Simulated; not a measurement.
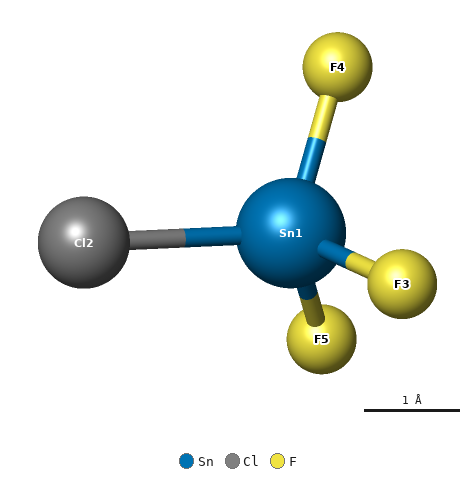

Figure 1. The input geometry (ball-and-stick view, seen at a tilt; atoms are numbered from 1 in the order of the input). Sticks mark near contacts. Bond lengths as drawn: Cl–Sn 2.28 Å and F–Sn 1.88 Å.

## Phonon calculation, with input and output: SnClF3

- system: SnClF3
- method: RHF/def2-SVP

Figures and captions count atoms from 1; the log counts them from 0 in places.

**Input file**
```yaml
crystal:
  periodic: [false, false, false]
  atoms:
    - { symbol: Sn, position_ang: [-0.00022, 0.000341, -0.039912] }
    - { symbol: Cl, position_ang: [0.012378, -0.019156, 2.241482] }
    - { symbol: F, position_ang: [1.746394, 0.010701, -0.743488] }
    - { symbol: F, position_ang: [-0.88304, 1.519956, -0.716069] }
    - { symbol: F, position_ang: [-0.875511, -1.511842, -0.742022] }
basis:
  gaussian: { orbitals: def2-SVP }
hamiltonian:
  xc: hf
phonons: {}
```

Command:
```bash
dft run input.yaml --threads 1 --pin off --max-ram 2560MiB --backend cpu --events-out ev --progress --plain --runs-dir out
```

**The program's output**
```
Engine: dft, x86_64-unknown-linux-gnu
Functional definition: HF
  exchange = exact_x
  correlation = 0
960 factors; integrals over basis functions are off by at most 2.6e-4 eV
mean field evaluation 1: about -26415.1108 eV, gradient 4.6e1 eV
mean field evaluation 2: about -26415.2404 eV, gradient 4.6e1 eV
mean field evaluation 4: about -26419.0210 eV, gradient 1.8e0 eV
mean field evaluation 8: about -26419.0526 eV, gradient 1.4e-1 eV
mean field -26419.05268653 eV, -970.8822787529 hartree, gradient 5.5e-5 eV, S^2 0.000000; 0 other end points of the search recorded, 0 dependent functions left out
the calculation of the forces begins
reference -26419.05268653 eV, -970.8822787529 hartree; 33, 33 occupied and 53, 53 virtual orbitals, 960 factors
these checks for a lower state are left out or cut short: stability, starts, cluster_reference, orbital_swaps, neighbouring_geometries, increment
960 factors; integrals over basis functions are off by at most 2.6e-4 eV
mean field evaluation 16: about -26419.0493 eV, gradient 1.4e0 eV
mean field -26419.05257637 eV, -970.8822747046 hartree, gradient 3.5e-6 eV, S^2 0.000000; 0 other end points of the search recorded, 0 dependent functions left out
[... from here on the field's lines of each further geometry are left out, up to the last ...]
the calculation of the forces begins
reference -26419.05266990 eV, -970.8822781416 hartree; 33, 33 occupied and 53, 53 virtual orbitals, 960 factors
these checks for a lower state are left out or cut short: stability, starts, cluster_reference, orbital_swaps, neighbouring_geometries, increment
960 factors; integrals over basis functions are off by at most 2.6e-4 eV
mean field -26419.05266989 eV, -970.8822781414 hartree, gradient 3.5e-6 eV, S^2 0.000000; 0 other end points of the search recorded, 0 dependent functions left out
the calculation of the forces begins
reference -26419.05266989 eV, -970.8822781414 hartree; 33, 33 occupied and 53, 53 virtual orbitals, 960 factors
Total energy: -26419.05268653 eV, -970.8822787529 hartree
Atom 0 at    -0.000220     0.000341    -0.039912 Å, force    -0.000021    -0.000000     0.000023 eV/Å
Atom 1 at     0.012378    -0.019156     2.241482 Å, force     0.000000     0.000000    -0.000005 eV/Å
Atom 2 at     1.746394     0.010701    -0.743488 Å, force     0.000027     0.000000    -0.000011 eV/Å
Atom 3 at    -0.883040     1.519956    -0.716069 Å, force    -0.000003     0.000005    -0.000003 eV/Å
Atom 4 at    -0.875511    -1.511842    -0.742022 Å, force    -0.000003    -0.000005    -0.000003 eV/Å
Dipole moment:     0.001907    -0.002951     0.345278 e Å
Vibrations: 137.61 137.61 189.34 189.34 211.04 436.49 711.48 732.91 732.91 cm⁻¹, zero-point energy 0.215654 eV
```

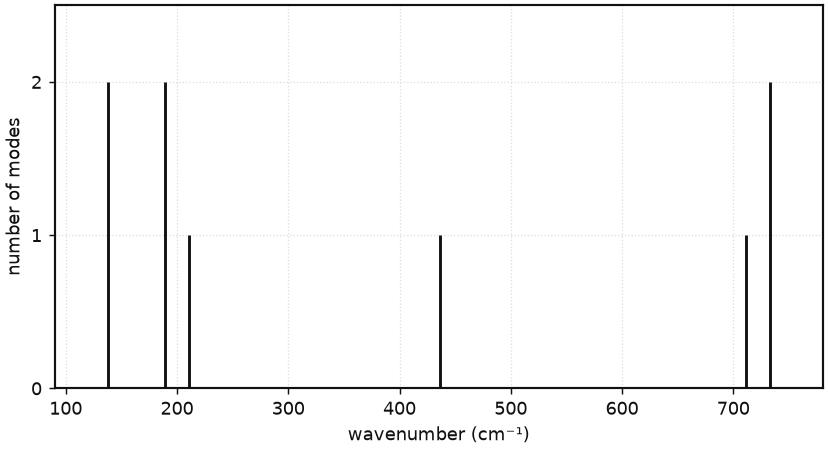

Figure 2. Harmonic vibrational wavenumbers from the force constants; neighbouring modes closer than 3 cm⁻¹ are counted in one stick. 9 modes from 138 to 733 cm⁻¹, none imaginary.

**Key numbers**

| quantity | value |
| --- | --- |
| outcome | converged |
| total energy | −26419.0527 eV |
| mean-field energy | −26419.0527 eV |
| largest force (length of the vector) | under 0.001 eV/Å |
| hardware | 1 thread of AMD EPYC (Zen 4), 64 GiB of memory available, shared host |
| wall time | 22 s |
| peak memory | 0.2 GiB |
